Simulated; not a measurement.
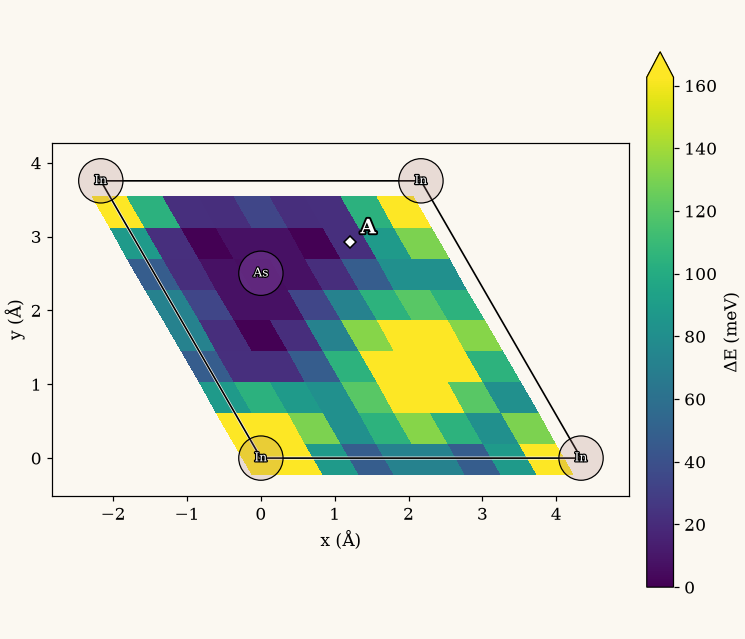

Ag on a two-dimensional sheet of InAs of the honeycomb type (2 atoms of substrate and one adsorbate in a 1 × 1 cell). Ag is moved over the surface cell at a fixed height above a rigid substrate; the origin of the map has the adsorbate above In1; the height is held at 2.50 Å. Places are given modulo a cell vector. The map is drawn in real space over the plane of the surface. Grid: 9 × 9 points; 19 points were computed and 62 follow by symmetry. Energies: meV, counted from the lowest grid point. The magnetic moment jumps between some neighbouring points. With one adsorbate in each 1 × 1 cell, its nearest image is 4.3 Å away, so neighbouring adsorbates interact. At a fixed height the lowest place need not be the adsorption site. Level of theory: DFT PBE+D3(BJ), scalar-relativistic, plane waves, PAW. Settings: cutoff 420 eV, k-mesh 6×6×1, gaussian smearing 0.05 eV, spin-polarised.

The picture shows one coloured cell a grid point, labelled circles for the atoms of the top layer, the outline of one cell of the plane, one colour for all values above the top of the scale, the point A.

Question: Which way does the force act at A, and how strong is it?

Answer: A, at (6/9, 7/9) of the cell vectors, is not a stationary point. The computed force is 0.1 eV/Å in the plane, pointing left in the picture (components −0.10 and −0.04 eV/Å).

PAW datasets: the set soft_1.

The run behind this (3 atoms in its input) took 18 min (wall time) on one thread of Arm Neoverse V1. Launch command: `dft run input.yaml --threads 1 --pin off --max-ram 3072MiB --backend cpu --events-out ev --progress --plain --runs-dir out`. The host was shared, and the program was a development build.
